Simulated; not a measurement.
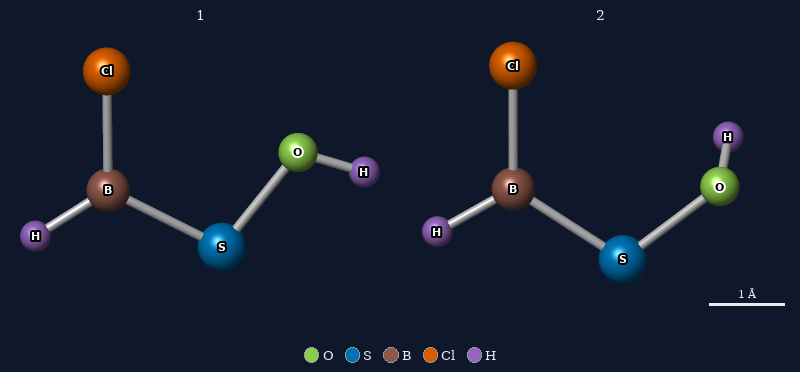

Two geometries of BH₂SOCl, drawn at one scale. One is the start of a relaxation, the other its converged end. A ball-and-stick model, seen at a tilt.

Level of theory: RKS PBE-D4/6-31G* in the program. Settings: no spin polarisation; force threshold 0.015 eV/Å; at most 40 steps.

**Which geometry has the lower energy?**

Structure 2 is the relaxed one. The run was meant to prepare an end point of a later path (torsion) calculation, from a guessed geometry; whether the relaxed structure still is that end point isn't judged here. After 16 accepted moves (19 points after the start) the energy has fallen by 4.72 kcal/mol. The largest force component goes from 1.2 to 0.011 eV/Å. The line search rejected the trial steps at points 3, 11, 17 of the run, counted from 0. An H atom moves most after the best rigid fit: 0.72 Å. Largest moves by element: H 0.72 Å, O 0.60 Å, S 0.22 Å, Cl 0.12 Å, B 0.07 Å. Among the contacts that change: B–Cl 1.708 → 1.757 Å, B–H 1.168 → 1.201 Å, O–S 1.679 → 1.706 Å, H–O 0.964 → 0.983 Å. Among the angles between lasting bonds that change: O–S–B 98.5° → 106.4°, S–B–Cl 120.1° → 124.1°, S–B–H 118.2° → 114.7°. Among other motions, groups turn about O–S by about 100°.

The PBE-D4/6-31G* relaxation behind this (6 atoms in its input) needed 48 s of wall time on one thread of Arm Neoverse V2, with a peak memory of 0.15 GiB. Command: `dft run input.yaml --threads 1 --pin off --max-ram 2048MiB --backend cpu --events-out ev --progress --plain --runs-dir out`. The host was shared, and the program was a development build.
